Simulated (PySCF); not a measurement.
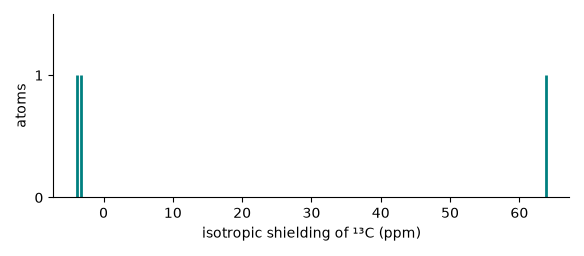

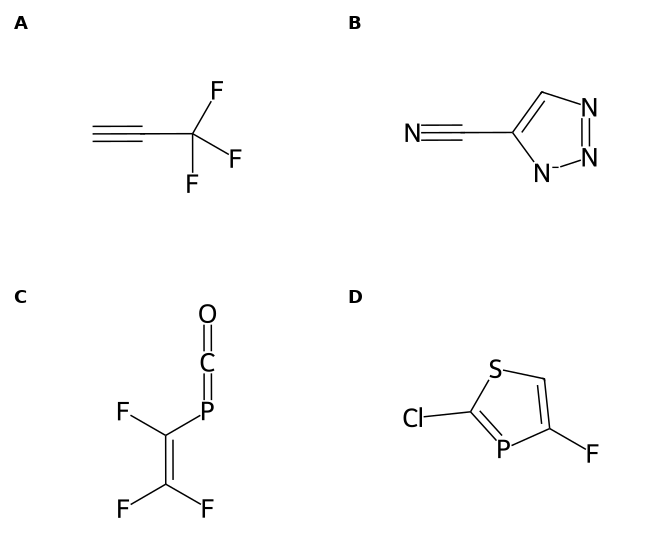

The sticks are computed shieldings of one of the molecules, for one fixed geometry (GFN2-xTB) with near-equal lines merged to their mean. Low shielding means a high chemical shift. Method: GIAO PBE0/pcSseg-1 NMR shielding, non-relativistic, gas phase (PySCF 2.14.0).

**Which molecule gives this pattern?**

D, `Fc1csc(Cl)p1`. Its 3 C atoms give lines at −3.9, −3.3, 63.8 ppm.

The geometry is semi-empirical. Around P such bond lengths and angles can be off by a tenth of an ångström or more and by several degrees, and values that hang on the shape move with them.

Timing: 4 timed runs behind this (PBE0/pcSseg-1 NMR shielding; inputs of 7 to 8 atoms) needed 27 to 44 s of wall time each, on one thread (processor not recorded).
